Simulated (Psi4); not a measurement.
**Single-point calculation, with input and output: CH5FOSn (charge −1)**

The run: single-point calculation of CH5FOSn, charge −1, multiplicity 2. Method and program: B2PLYP/def2-SVP, UKS, core potentials def2 (Psi4 1.11).

The geometry is that of the parent species in another charge or spin state. The geometry comes from this level: PBE0-D4/def2-TZVP.

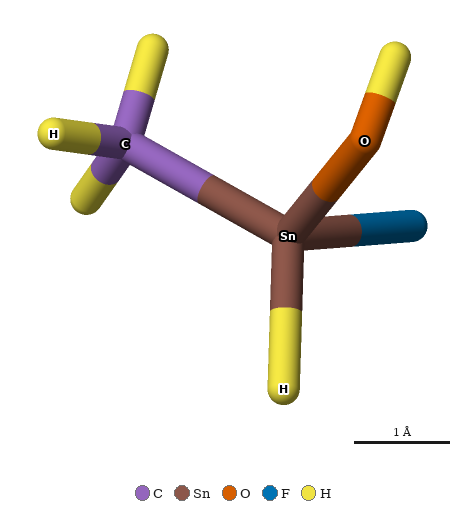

The structure (stick view, seen at a tilt). Sticks mark near contacts. Bond lengths as drawn: C–H 1.09 Å, C–Sn 2.12 Å, F–Sn 1.93 Å, H–O 0.96 Å, H–Sn 1.70 Å and O–Sn 1.95 Å.

The input (calc.in)
```
memory 1.6 GB

molecule {
  -1 2
  C     -0.348000     1.320900    -0.172600
  Sn    -0.271200    -0.757400     0.237600
  O      1.527400    -1.346400     0.725000
  F     -0.613200    -1.596000    -1.464600
  H     -1.361700     1.603400    -0.455800
  H     -0.043600     1.885400     0.708500
  H      0.329800     1.539100    -0.997600
  H     -1.308700    -1.477000     1.371800
  H      2.177700    -1.218400     0.030600
  symmetry c1
}

set {
  reference uks
  puream true
  scf_type df
  num_frozen_docc 7
  dft_radial_points 99
  dft_spherical_points 590
  maxiter 100
}

energy_value, wavefunction = energy("b2plyp/def2-SVP", return_wfn=True)
```

Machine: 1 thread of Intel Xeon @ 2.50GHz (Skylake/Cascade Lake), 16 GiB of memory available, shared host.

Launch command:
```bash
psi4 calc.in calc.out -n 1
```

Output
```
Psi4 1.11 release

   => Loading Basis Set <=

    Name: DEF2-SVP
    Role: ORBITAL
    Keyword: BASIS

    !!!  WARNING: ECP capability is in beta. Please check occupations closely.  !!!

         ---------------------------------------------------------
                                   SCF
                              UKS Reference
                        1 Threads,   1525 MiB Core
         ---------------------------------------------------------

  ==> Geometry <==

    Molecular point group: c1
    Full point group: C1

    Geometry (in Angstrom), charge = -1, multiplicity = 2:

       Center              X                  Y                   Z               Mass
    ------------   -----------------  -----------------  -----------------  -----------------
         C           -0.207709593488     2.044834262505    -0.235713864689    12.000000000000
         SN          -0.130909593488    -0.033465737495     0.174486135311   119.902201630000
         O            1.667690406512    -0.622465737495     0.661886135311    15.994914619570
         F           -0.472909593488    -0.872065737495    -1.527713864689    18.998403162730
         H           -1.221409593488     2.327334262505    -0.518913864689     1.007825032230
         H            0.096690406512     2.609334262505     0.645386135311     1.007825032230
         H            0.470090406512     2.263034262505    -1.060713864689     1.007825032230
         H           -1.168409593488    -0.753065737495     1.308686135311     1.007825032230
         H            2.317990406512    -0.494465737495    -0.032513864689     1.007825032230

  Running in c1 symmetry.

  Rotational constants: A =      0.15005  B =      0.13721  C =      0.09293 [cm^-1]
  Rotational constants: A =   4498.53003  B =   4113.31676  C =   2785.90529 [MHz]
  Nuclear repulsion =  217.047786034856898

  Charge       = -1
  Multiplicity = 2
  Electrons    = 51
  Nalpha       = 26
  Nbeta        = 25

  ==> Algorithm <==

  SCF Algorithm Type is DF.
  DIIS enabled.
  MOM disabled.
  Fractional occupation disabled.
  Guess Type is SAD.
  Energy threshold   = 1.00e-06
  Density threshold  = 1.00e-06
  Integral threshold = 1.00e-12

  ==> Primary Basis <==

  Basis Set: DEF2-SVP
    Blend: DEF2-SVP
    Number of shells: 43
    Number of basis functions: 93
    Number of Cartesian functions: 98
    Spherical Harmonics?: true
    Max angular momentum: 2

  Core potential: DEF2-SVP
    Number of shells: 4
    Number of ECP primitives: 18
    Number of ECP core electrons: 28
    Max angular momentum: 3

  ==> DFT Potential <==

   => LibXC <=

    Version 7.1.2

   => Composite Functional: B2PLYP <=

    B2PLYP Double Hybrid Exchange-Correlation Functional

    Deriv               =              1
    GGA                 =           TRUE
    Meta                =          FALSE

    Exchange Hybrid     =           TRUE
    MP2 Hybrid          =           TRUE

   => Exchange Functionals <=

    0.4700     XC_GGA_X_B88

   => Exact (HF) Exchange <=

    0.5300               HF

   => Correlation Functionals <=

    0.7300     XC_GGA_C_LYP

   => MP2 Correlation <=

    0.2700       MP2

   => LibXC Density Thresholds  <==

    XC_GGA_C_LYP:  1.00E-14
    XC_GGA_X_B88:  1.00E-15

   => Molecular Quadrature <=

    Radial Scheme          =       TREUTLER
    Pruning Scheme         =           NONE
    Nuclear Scheme         =       TREUTLER

    Blocking Scheme        =         OCTREE
    BS radius alpha        =              1
    Pruning alpha          =              1
    Radial Points          =             99
    Spherical Points       =            590
    Total Points           =         499285
    Total Blocks           =           3552
    Max Points             =            256
    Max Functions          =             91
    Weights Tolerance      =       1.00E-15

   => Loading Basis Set <=

    Name: (DEF2-SVP AUX)
    Role: JKFIT
    Keyword: DF_BASIS_SCF

  ==> Integral Setup <==

  DFHelper Memory: AOs need 0.038 GiB; user supplied 0.174 GiB.
  SCF_SUBTYPE=INCORE selected. In-core MEM_DF algorithm will be used.
  Using in-core AOs.

  ==> MemDFJK: Density-Fitted J/K Matrices <==

    J tasked:                   Yes
    K tasked:                   Yes
    wK tasked:                   No
    Memory [MiB]:               178
    Algorithm:                 Core
    Schwarz Cutoff:           1E-12
    Mask sparsity (%):       1.6881
    Fitting Condition:        1E-10

   => Auxiliary Basis Set <=

  Basis Set: (DEF2-SVP AUX)
    Blend: DEF2-UNIVERSAL-JKFIT
    Number of shells: 151
    Number of basis functions: 537
    Number of Cartesian functions: 684
    Spherical Harmonics?: true
    Max angular momentum: 5

  Cached 100.0% of DFT collocation blocks in 0.943 [GiB].

  Minimum eigenvalue in the overlap matrix is 1.3408327157E-02.
  Reciprocal condition number of the overlap matrix is 2.5778472353E-03.
    Using symmetric orthogonalization.

  ==> Pre-Iterations <==

  SCF Guess: Superposition of Atomic Densities via on-the-fly atomic UHF (no occupation information).

   -------------------------
    Irrep   Nso     Nmo
   -------------------------
     A         93      93
   -------------------------
    Total      93      93
   -------------------------

  ==> Iterations <==

                           Total Energy        Delta E     RMS |[F,P]|

   @DF-UKS iter SAD:  -427.47855591236629   -4.27479e+02   0.00000e+00
   @DF-UKS iter   1:  -429.14332472539439   -1.66477e+00   1.04724e-02 DIIS/ADIIS
   @DF-UKS iter   2:  -429.10479018809770    3.85345e-02   1.14460e-02 DIIS/ADIIS
   @DF-UKS iter   3:  -429.57135856864335   -4.66568e-01   1.43590e-03 DIIS/ADIIS
   @DF-UKS iter   4:  -429.57893528763520   -7.57672e-03   4.94006e-04 DIIS/ADIIS
   @DF-UKS iter   5:  -429.58015401785929   -1.21873e-03   1.35663e-04 DIIS/ADIIS
   @DF-UKS iter   6:  -429.58035762219248   -2.03604e-04   6.45352e-05 DIIS
   @DF-UKS iter   7:  -429.58047647476729   -1.18853e-04   4.17133e-05 DIIS
   @DF-UKS iter   8:  -429.58052532467343   -4.88499e-05   2.39132e-05 DIIS
   @DF-UKS iter   9:  -429.58058697058971   -6.16459e-05   1.77306e-05 DIIS
   @DF-UKS iter  10:  -429.58063441888407   -4.74483e-05   1.10078e-05 DIIS
   @DF-UKS iter  11:  -429.58065800778849   -2.35889e-05   6.23816e-06 DIIS
   @DF-UKS iter  12:  -429.58066387821219   -5.87042e-06   3.19384e-06 DIIS
   @DF-UKS iter  13:  -429.58066514567548   -1.26746e-06   1.82106e-06 DIIS
   @DF-UKS iter  14:  -429.58066560168476   -4.56009e-07   1.23690e-06 DIIS
   @DF-UKS iter  15:  -429.58066572535216   -1.23667e-07   7.48114e-07 DIIS
  Energy and wave function converged.

  ==> Post-Iterations <==

   Electrons on quadrature grid:
      Nalpha   =   26.0000033115 ; deviation = 3.311e-06
      Nbeta    =   25.0000032280 ; deviation = 3.228e-06
      Ntotal   =   51.0000065395 ; deviation = 6.539e-06

   @Spin Contamination Metric:   6.539828968E-03
   @S^2 Expected:                7.500000000E-01
   @S^2 Observed:                7.565398290E-01
   @S   Expected:                5.000000000E-01
   @S   Observed:                5.000000000E-01

    Orbital Energies [Eh]
    ---------------------

    Alpha Occupied:

       1A    -25.087667     2A    -19.491540     3A    -10.425580
       4A     -5.213387     5A     -3.492789     6A     -3.491188
       7A     -3.489502     8A     -1.064195     9A     -0.965244
      10A     -0.946462    11A     -0.943417    12A     -0.942493
      13A     -0.932825    14A     -0.855670    15A     -0.610588
      16A     -0.390314    17A     -0.317114    18A     -0.298136
      19A     -0.292557    20A     -0.266976    21A     -0.265117
      22A     -0.242085    23A     -0.201886    24A     -0.180500
      25A     -0.154438    26A      0.118306

    Alpha Virtual:

      27A      0.238674    28A      0.241979    29A      0.284967
      30A      0.325197    31A      0.330571    32A      0.348149
      33A      0.354958    34A      0.424419    35A      0.491869
      36A      0.524415    37A      0.537722    38A      0.605059
      39A      0.644935    40A      0.693836    41A      0.716815
      42A      0.801927    43A      0.818397    44A      0.866170
      45A      0.914417    46A      0.929775    47A      0.953257
      48A      0.959563    49A      0.982026    50A      1.020858
      51A      1.137630    52A      1.329048    53A      1.336326
      54A      1.402469    55A      1.496407    56A      1.527340
      57A      1.546867    58A      1.585495    59A      1.642495
      60A      1.704499    61A      1.776962    62A      1.810421
      63A      1.834523    64A      1.856891    65A      1.983971
      66A      2.026524    67A      2.033750    68A      2.054142
      69A      2.069682    70A      2.200054    71A      2.266497
      72A      2.271352    73A      2.496828    74A      2.583309
      75A      2.740469    76A      2.742021    77A      3.015556
      78A      3.048217    79A      3.140257    80A      3.235302
      81A      3.238184    82A      3.347926    83A      3.349435
      84A      3.486701    85A      3.490729    86A      3.509053
      87A      3.519976    88A      3.609489    89A      4.096629
      90A     15.506066    91A     15.758751    92A     15.943357
      93A     52.288841

    Beta Occupied:

       1A    -25.085813     2A    -19.485599     3A    -10.417077
       4A     -5.211120     5A     -3.490857     6A     -3.490074
       7A     -3.488760     8A     -1.059622     9A     -0.961090
      10A     -0.944481    11A     -0.941437    12A     -0.940679
      13A     -0.930026    14A     -0.843236    15A     -0.598214
      16A     -0.381119    17A     -0.311671    18A     -0.292772
      19A     -0.287346    20A     -0.264222    21A     -0.262869
      22A     -0.230396    23A     -0.181932    24A     -0.170377
      25A     -0.135519

    Beta Virtual:

      26A      0.242332    27A      0.252011    28A      0.258161
      29A      0.310320    30A      0.334399    31A      0.339579
      32A      0.357498    33A      0.364530    34A      0.433823
      35A      0.500727    36A      0.532752    37A      0.545034
      38A      0.607288    39A      0.650399    40A      0.703205
      41A      0.728473    42A      0.805349    43A      0.820882
      44A      0.873948    45A      0.917617    46A      0.939875
      47A      0.961380    48A      0.967561    49A      1.000779
      50A      1.037152    51A      1.138909    52A      1.334901
      53A      1.341256    54A      1.407086    55A      1.500634
      56A      1.532027    57A      1.552758    58A      1.588318
      59A      1.646973    60A      1.710354    61A      1.780854
      62A      1.810853    63A      1.847519    64A      1.871714
      65A      1.991228    66A      2.032677    67A      2.035834
      68A      2.058697    69A      2.076385    70A      2.215285
      71A      2.275160    72A      2.280164    73A      2.501009
      74A      2.589131    75A      2.747253    76A      2.748955
      77A      3.020573    78A      3.056135    79A      3.148438
      80A      3.241393    81A      3.244229    82A      3.352173
      83A      3.356352    84A      3.487101    85A      3.491213
      86A      3.511675    87A      3.522843    88A      3.612787
      89A      4.100874    90A     15.508118    91A     15.761210
      92A     15.945090    93A     52.288679

    Final Occupation by Irrep:
              A
    DOCC [    25 ]
    SOCC [     1 ]
    NA   [    26 ]
    NB   [    25 ]

  @DF-UKS Final Energy:  -429.58066572535216

   => Energetics <=

    Nuclear Repulsion Energy =            217.0477860348568981
    One-Electron Energy =               -1117.0924010760431884
    Two-Electron Energy =                 491.9513859911974691
    DFT Exchange-Correlation Energy =     -21.4874366753633872
    Empirical Dispersion Energy =           0.0000000000000000
    VV10 Nonlocal Energy =                  0.0000000000000000
    Total Energy =                       -429.5806657253521621

  UHF NO Occupations:
  HONO-2 :   24  A 1.9987711
  HONO-1 :   25  A 1.9983734
  HONO-0 :   26  A 1.0000000
  LUNO+0 :   27  A 0.0016266
  LUNO+1 :   28  A 0.0012289
  LUNO+2 :   29  A 0.0001448
  LUNO+3 :   30  A 0.0000863

Computation Completed

Properties will be evaluated at   0.000000,   0.000000,   0.000000 [a0]

Properties computed using the SCF density matrix

 Multipole Moments:

 ------------------------------------------------------------------------------------
     Multipole            Electronic (a.u.)      Nuclear  (a.u.)        Total (a.u.)
 ------------------------------------------------------------------------------------

 L = 1.  Multiply by 2.5417464519 to convert [e a0] to [Debye]
 Dipole X            :        -10.8141533           10.3066047           -0.5075486
 Dipole Y            :         -8.6761989            8.7997235            0.1235246
 Dipole Z            :         10.8136403          -10.7487494            0.0648909
 Magnitude           :                                                    0.5263789

 ------------------------------------------------------------------------------------

	total time  =         31 seconds =       0.52 minutes

   => Loading Basis Set <=

    Name: (DEF2-SVP AUX)
    Role: RIFIT
    Keyword: DF_BASIS_MP2

	 --------------------------------------------------------
	                          DF-MP2
	      2nd-Order Density-Fitted Moller-Plesset Theory
	              UMP2 Wavefunction,   1 Threads

	 --------------------------------------------------------

	 --------------------------------------------------------
	                 NBF =    93, NAUX =   328
	 --------------------------------------------------------
	   CLASS    FOCC     OCC    AOCC    AVIR     VIR    FVIR
	   ALPHA       7      26      19      67      67       0
	    BETA       7      25      18      68      68       0
	 --------------------------------------------------------

	-----------------------------------------------------------
	 ==================> DF-MP2 Energies <====================
	-----------------------------------------------------------
	 Reference Energy          =    -429.5806657253521621 [Eh]
	 Singles Energy            =      -0.0000000000000000 [Eh]
	 Same-Spin Energy          =      -0.2135765361507985 [Eh]
	 Opposite-Spin Energy      =      -0.5932409154691797 [Eh]
	 Correlation Energy        =      -0.8068174516199782 [Eh]
	 Total Energy              =    -430.3874831769721254 [Eh]
	-----------------------------------------------------------
	 ================> DF-SCS-MP2 Energies <==================
	-----------------------------------------------------------
	 SCS Same-Spin Scale       =       0.3333333333333333 [-]
	 SCS Opposite-Spin Scale   =       1.2000000000000000 [-]
	 SCS Same-Spin Energy      =      -0.0711921787169328 [Eh]
	 SCS Opposite-Spin Energy  =      -0.7118890985630156 [Eh]
	 SCS Correlation Energy    =      -0.7830812772799485 [Eh]
	 SCS Total Energy          =    -430.3637470026321239 [Eh]
	-----------------------------------------------------------

    B2PLYP Energy Summary
    ---------------------
    DFT Reference Energy                  =  -429.5806657253521621
    Scaled MP2 Correlation                =    -0.2178407119373941
    @Final double-hybrid DFT total energy =  -429.7985064372895749

	total time  =          1 seconds =       0.02 minutes

    Psi4 run time: 0:00:31.50
```

Key numbers

| quantity | value |
| --- | --- |
| outcome | converged |
| total energy | −429.798506 hartree |
| SCF energy | −429.580666 hartree |
| basis functions | 93 |
| ⟨S²⟩ | 0.757 |
| wall time | 33 s |
| peak memory | 1.3 GiB |

Further notes kept with the run: unbound anion.
